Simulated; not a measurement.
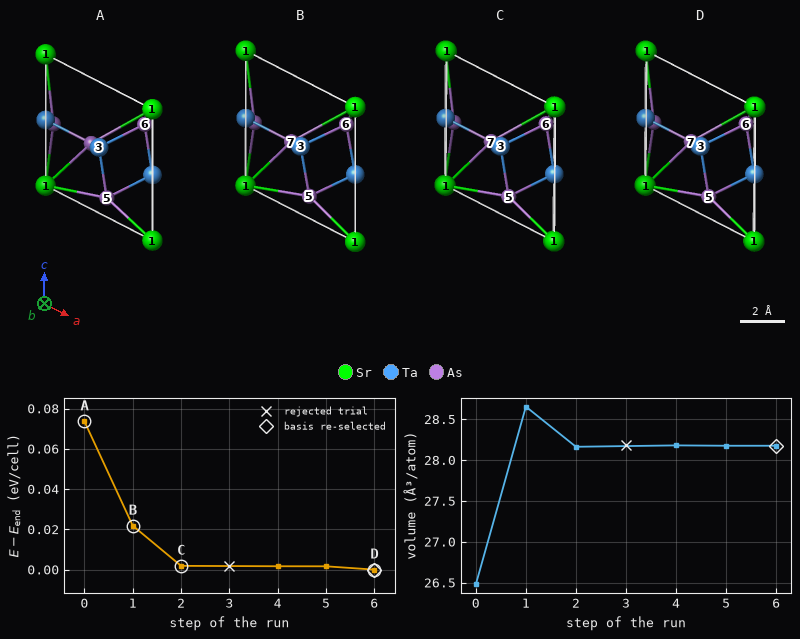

Frames of a relaxation of crystalline SrTa2As4 (built on the SrAl2Te4-97 type type), marked on the history of the run. The picture is a ball-and-stick view of the cell of the calculation, seen along the b axis.

Theory: DFT, r2SCAN+rVV10, plane waves, PAW.

Input file:
```yaml
crystal:
  lattice:
    - [-3.7947887778, 3.7947887778, 3.2177536947]
    - [3.7947887778, -3.7947887778, 3.2177536947]
    - [3.7947887778, 3.7947887778, -3.2177536947]
  atoms:
    - { symbol: Sr, position: [0.0, 0.0, 0.0] }
    - { symbol: Ta, position: [0.0, 0.5, 0.5] }
    - { symbol: Ta, position: [0.5, 0.0, 0.5] }
    - { symbol: As, position: [0.0728051688, 0.9271948312, 0.5] }
    - { symbol: As, position: [0.5728051688, 0.0728051688, 0.1456103376] }
    - { symbol: As, position: [0.9271948312, 0.4271948312, 0.8543896624] }
    - { symbol: As, position: [0.4271948312, 0.5728051688, 0.5] }
kpoints:
  mp_grid: { grid: [6, 6, 6] }
hamiltonian:
  xc: r2scan
  dispersion: rvv10
scf:
  occupations: { method: fermi_dirac, width: 0.03 }
relax:
  f_tol: 0.01
  cell: {}
  max_steps: 120
```

Command:
```bash
dft run input.yaml --threads 4 --pin off --max-ram 4608MiB --backend cpu --events-out ev --progress --plain --runs-dir out
```

### Describe the path.

The energy falls by 73.6 meV per cell of the calculation in 4 accepted moves (6 points after the start). Largest force component: 0.13 eV/Å at the start, 0.00019 eV/Å at the end. The pressure goes from 1.25 to 0.00 GPa. The line search rejected the trial step at point 3 of the run, counted from 0. At 1 point the geometry stayed and the basis and grid were re-selected for the new cell (energy shift of 1.6 meV per cell of the calculation at most each time). The largest moves relative to the cell, 0.073 Å, are those of As4, As5, As6 and As7. As4 goes along [1 −1 0]. Ta and Sr stay in place. The volume changes by +6.4 %, with a = b = c 6.257 → 6.397 Å (+2.2 %), α 105.3° → 104.9°, β 105.3° → 104.9°, γ 118.1° → 119.1°. Among the contacts that change: Sr1–As4 3.225 → 3.316 Å, Ta2–Ta3 3.218 → 3.244 Å, Ta2–As4 2.491 → 2.484 Å. Bond angles that change, for instance: Sr1–As4–Sr1 152.0° → 149.4°. The space group stays I422 (No. 97). Energy changes below include the shifts from bases selected anew. From step 0 to 1: As atoms move most (0.10 Å), volume +8.2 %, energy −51.8 meV per cell of the calculation. From step 1 to 2: As atoms move most (0.03 Å), volume −1.7 %, energy −19.9 meV per cell of the calculation. From step 2 to 6: energy −1.9 meV per cell of the calculation.

The r2SCAN+rVV10 relaxation behind this (7 atoms in its input) took 1.8 min on 4 threads of Arm Neoverse V2, with a peak memory of 1.3 GiB. The host was shared with other jobs. The program was a development build.
